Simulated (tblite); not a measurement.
CH7NSi (charge +1): energy and gradient calculation

The run: energy and gradient calculation of CH7NSi, charge +1, multiplicity 2. Method and program: GFN2-xTB, U-SCC (tblite 0.8.0).

The geometry is that of the parent species in another charge or spin state. The geometry comes from this level: PBE0-D4/def2-TZVP.

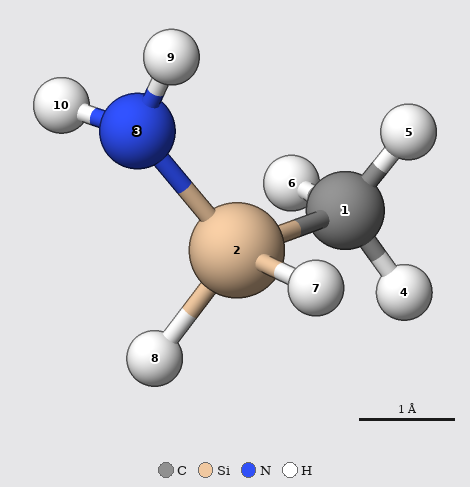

Fig. 1: The structure (ball-and-stick view, seen at an oblique angle; atoms are numbered from 1 in the order of the input).

**Input (run.py)**
```python
import json
import numpy as np
from ase.io import read
from tblite.ase import TBLite
from ase.units import kJ, mol as mol_
from ase.units import Debye

system = read("start.xyz")
start = system.get_positions()

system.calc = TBLite(
    method="GFN2-xTB",
    charge=1,
    multiplicity=2,
    accuracy=0.1,
    spin_polarization=1.0,
)
print(f"E: {system.get_potential_energy() / (kJ / mol_):.6f} kJ/mol")
print(f"Dipole: {np.linalg.norm(system.get_dipole_moment()) / Debye:.4f} D")
for a, q in zip(system, system.get_charges()):
    print(f"{a.symbol}{a.index + 1} {q:+.4f}")
print("Forces (eV/angstrom):")
for a, F in zip(system, system.get_forces()):
    print(f"{a.symbol:<2} {F[0]:11.6f} {F[1]:11.6f} {F[2]:11.6f}")
json.dump(dict(energy=system.get_potential_energy(), forces=system.get_forces().tolist(), dipole=system.get_dipole_moment().tolist(), charges=system.get_charges().tolist(),
               symbols=system.get_chemical_symbols(), start=start.tolist(), final=system.positions.tolist()), open("results.json", "w"))
```

**File start.xyz**
```
10

C     -1.164000     0.523700    -0.550500
Si     0.201300    -0.665200    -0.076700
N      1.478100    -0.020900     0.879700
H     -1.921800     0.016300    -1.155000
H     -0.773200     1.361000    -1.134500
H     -1.657900     0.930900     0.335700
H      0.818500    -1.192400    -1.324900
H     -0.399200    -1.784200     0.700500
H      2.165200     0.593000     0.474400
H      1.336200     0.186700     1.854400
```

Launch command:
```bash
python run.py
```

**Output**
```
------------------------------------------------------------
  cycle        total energy    energy error   density error
------------------------------------------------------------
      1     -9.551052304301  -9.6852054E+00   1.8419695E-01
      2     -9.758234445340  -2.0718214E-01   1.2676670E-01
      3     -9.853545371356  -9.5310926E-02   8.9772381E-02
      4     -9.869362031312  -1.5816660E-02   6.9150916E-02
      5     -9.850717044519   1.8644987E-02   7.2372620E-02
      6     -9.867137764308  -1.6420720E-02   2.6881929E-02
      7     -9.872208827077  -5.0710628E-03   1.9975450E-02
      8     -9.872366208363  -1.5738129E-04   1.2341649E-02
      9     -9.872542711348  -1.7650299E-04   5.1760347E-03
     10     -9.872550959114  -8.2477656E-06   1.5933696E-03
     11     -9.872559406962  -8.4478483E-06   7.7789746E-04
     12     -9.872560662198  -1.2552351E-06   3.6352402E-04
     13     -9.872560769088  -1.0689020E-07   2.7630522E-04
     14     -9.872561292782  -5.2369439E-07   7.9495410E-05
     15     -9.872561333898  -4.1115845E-08   2.5391535E-05
     16     -9.872561334631  -7.3282713E-10   3.3460451E-06
     17     -9.872561334572   5.8967942E-11   3.3408312E-06
     18     -9.872561334640  -6.8363093E-11   1.7835912E-06
------------------------------------------------------------

 total:                                   0.007 sec
E: -25920.406218 kJ/mol
Dipole: 0.9023 D
C1 -0.1574
Si2 +0.5430
N3 -0.2898
H4 +0.1248
H5 +0.1220
H6 +0.1220
H7 +0.0288
H8 +0.0282
H9 +0.2391
H10 +0.2392
Forces (eV/angstrom):
C    -1.499455    1.423736   -0.485442
Si    1.177151   -2.123971    0.094378
N    -0.801346    0.460743   -0.346531
H     0.263581   -0.106933    0.127466
H     0.128599   -0.170457    0.071025
H     0.167223   -0.155000    0.008543
H    -0.066293    0.389171    0.161754
H     0.008541    0.425376    0.038021
H     0.421130   -0.017065   -0.017976
H     0.200869   -0.125599    0.348762
```

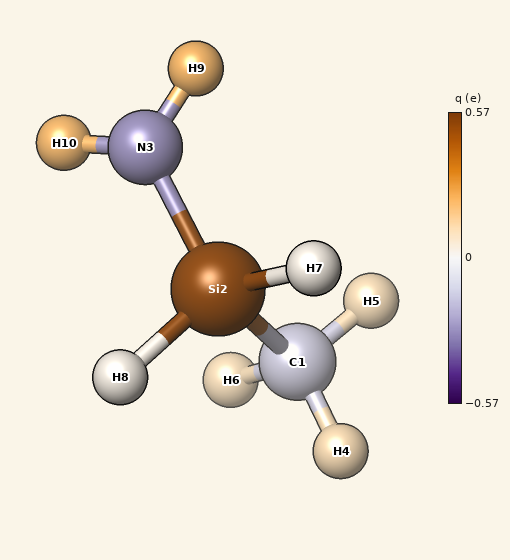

Fig. 2: Mulliken charges, as the colour of each atom (ball-and-stick view, seen at an oblique angle; atoms are numbered from 1 in the order of the input). By element: C −0.16, Si +0.54, N −0.29 and H +0.03 to +0.24 e.

**Summary**

```json
{"quantity": "outcome", "value": "converged"}
{"quantity": "total energy", "value": "−9.872561 hartree"}
{"quantity": "largest force", "value": "2.430 eV/Å"}
{"quantity": "hardware", "value": "1 thread of Intel Xeon @ 2.70GHz, 189 GiB of memory available, shared host"}
{"quantity": "wall time", "value": "0.86 s"}
{"quantity": "peak memory", "value": "0.086 GiB"}
```
